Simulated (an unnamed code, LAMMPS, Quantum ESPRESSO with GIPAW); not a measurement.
# What 27Al NMR sees in a model aluminate glass

The model is an aluminate glass of 26 atoms, Al8Ba3O15, relaxed by DFT.

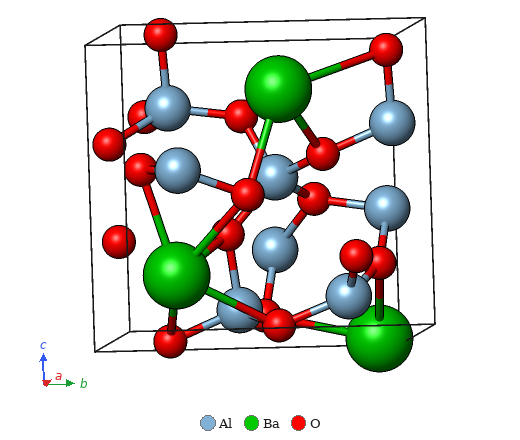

The relaxed model (aluminium light blue, barium green, oxygen red). Bonds to atoms that aren't drawn are left out. Some periodic images of atoms are drawn too.

```tsv
atom	surroundings	further	mean bond (Å)	bridge angle (°)
Al1	Al[4]	next 5 Al (an anion bridges three)	1.766	135
Al2	Al[4]	next 4 Al	1.784	117
Al3	Al[4]	next 5 Al (an anion bridges three)	1.771	133
Al4	Al[4]	next 6 Al (an anion bridges three)	1.772	136
Al5	Al[4]	next 4 Al	1.749	128
Al6	Al[4]	next 5 Al (an anion bridges three)	1.754	113
Al7	Al[4]	next 4 Al	1.770	136
Al8	Al[4]	next 5 Al (an anion bridges three)	1.765	127
```

**Question.** What NMR parameters does DFT with PBE give for these sites (GIPAW shieldings, PAW field gradients)?

Shifts follow from reference lines fitted to measured solids with this functional and these files. 27Al: δ = (560.1 − σ) / 0.902, zero at aqueous Al3+, fitted to 7 measured sites in Al2O3, Al2PO4(OH)3, Al2SiO5, AlOOH, AlPO4 and Na2Al2B2O7, with a scatter of 4.1 ppm (standard error over the points kept). Those crystals were relaxed in atoms and cell by the unnamed code on the PAW set used for this model (soft_2). The σ that goes into the line is σ_iso plus the shape term of a spherical sample, 8.5 ppm here. Of the shifts, all of 27Al (fitted from 12.6 to 70.3 ppm) lie beyond the fitted range, where the error can exceed the scatter.

σ_iso holds no macroscopic shape term. C_Q is for 27Al.

```tsv
atom	σ_iso (ppm)	span (ppm)	δ_iso (ppm)	C_Q (MHz)	η_Q
Al1	474.8	64.8	85.1	8.91	0.62
Al2	478.6	59.4	81.0	-7.74	0.88
Al3	478.5	55.4	81.0	-7.20	0.61
Al4	477.7	37.8	81.9	-5.14	0.97
Al5	467.7	50.5	93.0	-5.49	0.71
Al6	464.9	56.0	96.1	9.54	0.90
Al7	471.1	48.0	89.2	7.07	0.32
Al8	476.6	59.9	83.1	10.38	0.44
```

Over the 8 sites of class Al[4], δ_iso falls with the mean bond length, by 4.4 ppm for each 0.01 Å (correlation -0.83; few points, so a rough guide). The shares of structural units belong to this one small cell, cooled at 20 K/ps, and are not those of a real glass; strain and the lack of motion tend to raise C_Q of tetrahedral and modifier sites. The cell's shape was held, which leaves principal stresses that differ by up to 6.5 GPa. In tests on four oxide crystals this set-up gave field gradients 4 to 9 % above those of a second PAW code at oxygen, and 6 % below at Al in corundum. The cell is left under a pressure of 6.7 GPa by the relaxation at fixed volume, which shifts bonds, angles and the values that follow them. Spin-orbit coupling is missing, which matters for the heavy atoms and their light neighbours. The response used a single k-point, (¼, ¼, ¼). In tests on three oxide cells of about 25 atoms that left errors of 1 to 3.5 ppm on Si and Al, under 1 ppm on B, Li and H and 5 to 12 ppm on O (r.m.s., against a shifted 2×2×2 mesh); other nuclei were not tested. Spans missed by up to 10 ppm on Si and Al and by tens of ppm on O, so none are given for anions. The reference line of 27Al has a scatter of 4.1 ppm.

Wall times in the study that this comes from, which may hold more runs than are used here (Ba3Al8O15, 26 atoms), on shared hosts:

| program | run | level | k-mesh | cutoff | hardware | wall time |
| --- | --- | --- | --- | --- | --- | --- |
| unnamed code | relaxation of atoms | PBE | 2×2×2 | 420 eV | 4 threads of Arm Neoverse V1 | 37 s |
| unnamed code | SCF and fields at the nuclei | PBE | 2×2×2 | 420 eV | 2 threads of Intel Xeon at 2.30GHz | 8.8 s |

Each time is that of one step. Some steps read the files of earlier runs, which need not all be listed here.

[Logs are printed without paths, hosts, clocks, repeated set-up lines and the standing remarks that a program may print on its own settings, such as how far it seeks lower states.]

[Hosts, paths, dates, database ids (printed as entryN), source tags and the programs' standing remarks are cut or masked in the printed files.]

[Where a shifted k mesh is named, it is that of the shielding runs; field gradients and relaxations by the unnamed code can have run on the unshifted mesh.]

[This study's Quantum ESPRESSO runs used a patched development version (8.0dev).]
